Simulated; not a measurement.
CH8BFSi2

Input file:

```
crystal:
  periodic: [false, false, false]
  atoms:
    - { symbol: B, position_ang: [-2.1837, 0.3775, 0.1837] }
    - { symbol: Si, position_ang: [-0.8006, -0.4197, 1.1695] }
    - { symbol: Si, position_ang: [0.8696, -0.8744, -0.2184] }
    - { symbol: C, position_ang: [1.6701, 0.7226, -0.9035] }
    - { symbol: F, position_ang: [0.631, 1.3434, -1.6695] }
    - { symbol: H, position_ang: [-3.2251, 0.7598, 0.7234] }
    - { symbol: H, position_ang: [-2.0892, 0.6092, -0.9848] }
    - { symbol: H, position_ang: [-1.2492, -1.6471, 1.7676] }
    - { symbol: H, position_ang: [-0.3315, 0.5117, 2.2697] }
    - { symbol: H, position_ang: [1.9569, -1.5763, 0.5685] }
    - { symbol: H, position_ang: [0.4183, -1.7294, -1.2825] }
    - { symbol: H, position_ang: [1.9329, 1.3802, -0.0502] }
    - { symbol: H, position_ang: [2.4211, 0.5077, -1.5585] }
basis:
  gaussian: { orbitals: def2-SVP }
hamiltonian:
  xc: pbe0
relax:
  f_tol: 0.02
  max_steps: 50
output:
  orbitals: {}
```

Launched as:

```sh
dft run input.yaml --threads 2 --pin off --max-ram 3072MiB --backend cpu --events-out ev --progress --plain --runs-dir out
```

The fields are those of the run's last geometry, not of the input's.

All numbers below come from RKS PBE0/def2-SVP.

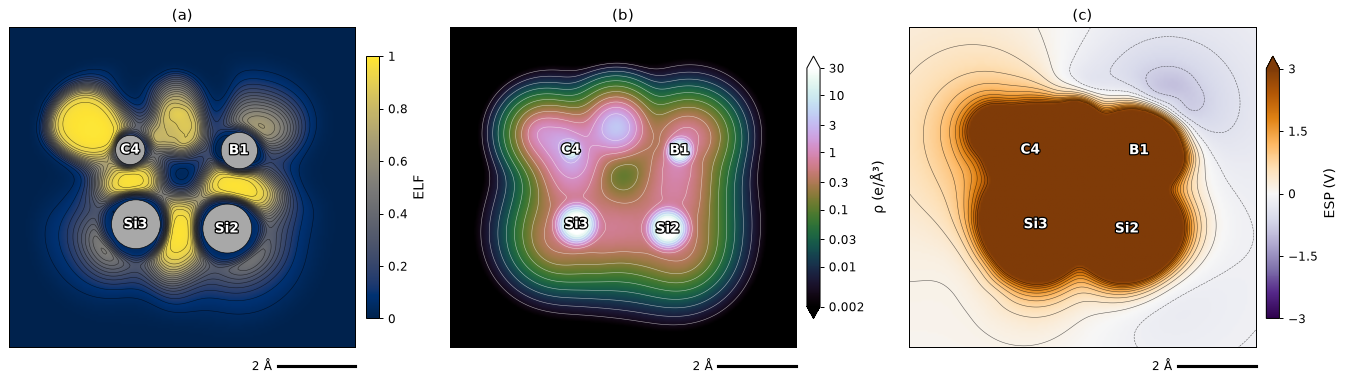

Figure 1. (a) ELF; (b) total electron density; (c) molecular electrostatic potential on the plane of atoms B1, Si2 and Si3. Grey discs cover the atomic cores in the ELF map.

Describe what can be read from this map.

The plane passes through B, Si and C nuclei.
C–Si (1.93 Å): the density is about 0.91 e/Å³ at the midpoint; the ELF peaks at about 1 between the atoms (a shared electron pair).
Si–B (2.03 Å): ρ is about 0.78 e/Å³ halfway; the ELF peaks at about 1 between the atoms (a covalent bond).
Si–Si (2.35 Å): the density is about 0.61 e/Å³ at the midpoint; the ELF peaks at about 1 between the atoms: a shared electron pair.
The ELF also peaks beside F5, away from the bonds: lone-pair regions.
In this plane, outside the dense part of the molecule, the potential is most negative (−0.9 V) near H7, which lies off the plane.

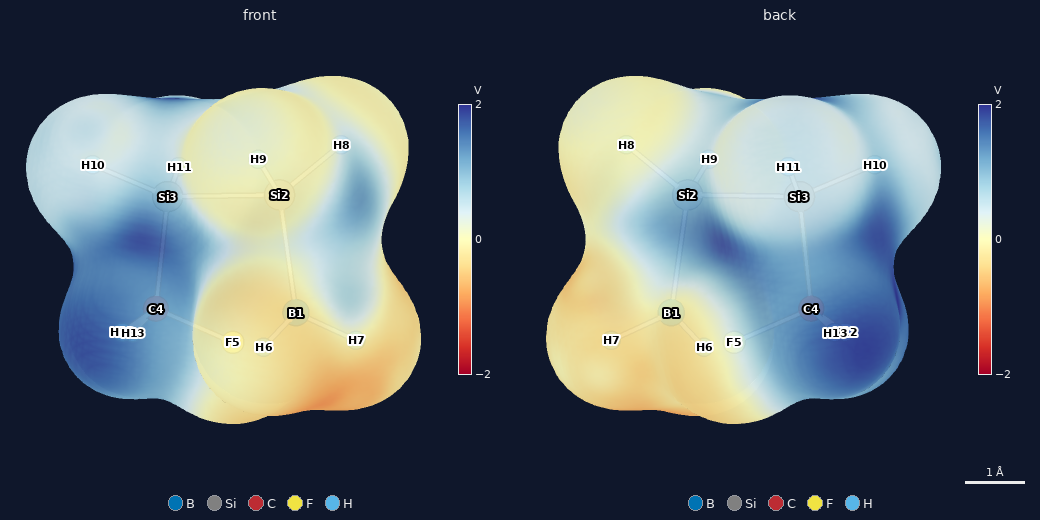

Figure 2. The electrostatic potential painted on the density surface at 0.004 e/bohr³, seen from the front and from behind; red is negative and blue positive.

Where is the surface potential most negative and most positive?

The most negative region (about −0.8 V, or −18 kcal/mol for a unit charge) lies over H6, the most positive (about +1.9 V, or +44 kcal/mol for a unit charge) over Si3, C4 and H13.

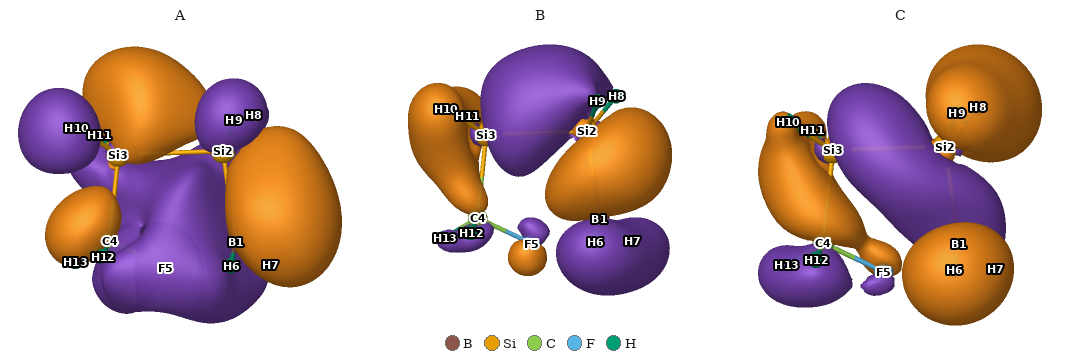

Figure 3. Three frontier orbitals at ±0.06 Å⁻³ᐟ² (orange and purple are the two phases), in no order.

Which picture is the HOMO−1, the HOMO and the LUMO?

C is the HOMO−1 (−8.57 eV). By Hirshfeld shares it lies mainly on Si2 (about 30 %), Si3 (about 15 %), H8 (about 15 %), B1 (about 15 %), H6 (about 10 %) and C4 (about 5 %). B is the HOMO (−7.41 eV). Its weight (Hirshfeld) is mainly on Si2 (about 35 %), B1 (about 25 %) and Si3 (about 20 %). A is the LUMO (−0.56 eV). It lies mainly on B1 (about 25 %), Si3 (about 20 %), Si2 (about 20 %), C4 (about 10 %) and F5 (about 10 %).

What is the HOMO–LUMO gap?

6.85 eV between the orbital energies.

The PBE0/def2-SVP relaxation behind this (13 atoms in its input) took 1.7 min of wall time on 2 threads of Intel Xeon Platinum 8488C (Sapphire Rapids), with a peak memory of 0.3 GiB. The host was shared with other jobs. The program was a development build.
